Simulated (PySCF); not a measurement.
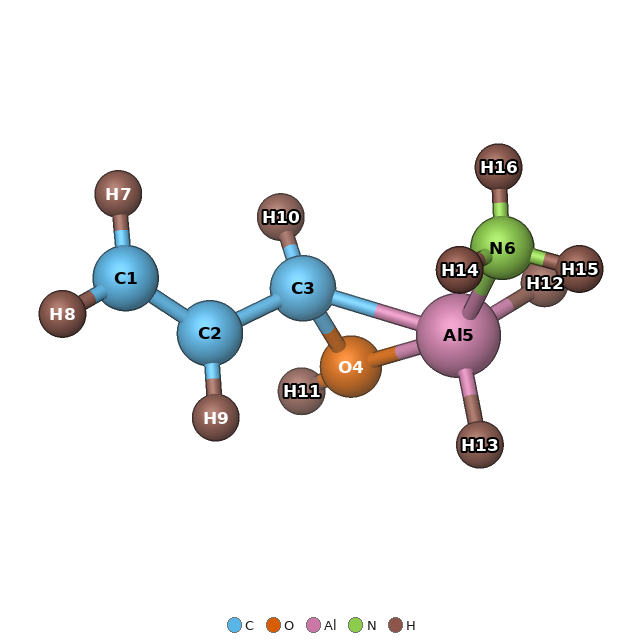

The geometry was computed by an optimisation with GFN2-xTB. No frequency run is at hand to confirm it as a minimum. Electric field gradients from the ground-state density, B3LYP/pcJ-1 (PySCF 2.14.0), non-relativistic apart from any core potentials.

Give the largest field-gradient component, the quadrupole coupling constant and the asymmetry for 17O at O4 (Q = −25.6 mb), 27Al at Al5 (Q = 146.6 mb), 14N at N6 (Q = 20.44 mb).

```csv
atom,V_zz (a.u.),e²qQ/h (MHz),η
O4,−1.872,11.26,0.83
Al5,0.586,20.2,0.94
N6,−0.756,−3.63,0.01
```

The geometry is semi-empirical. Around Al such bond lengths and angles can be off by a tenth of an ångström or more and by several degrees, and values that hang on the shape move with them.

Time and hardware: the B3LYP/pcJ-1 indirect spin-spin coupling run behind this (16 atoms in its input) took 1.8 min of wall time on one thread of Arm Neoverse N1, with a peak memory of 1.1 GiB. The host was shared with other jobs, which can slow a run.
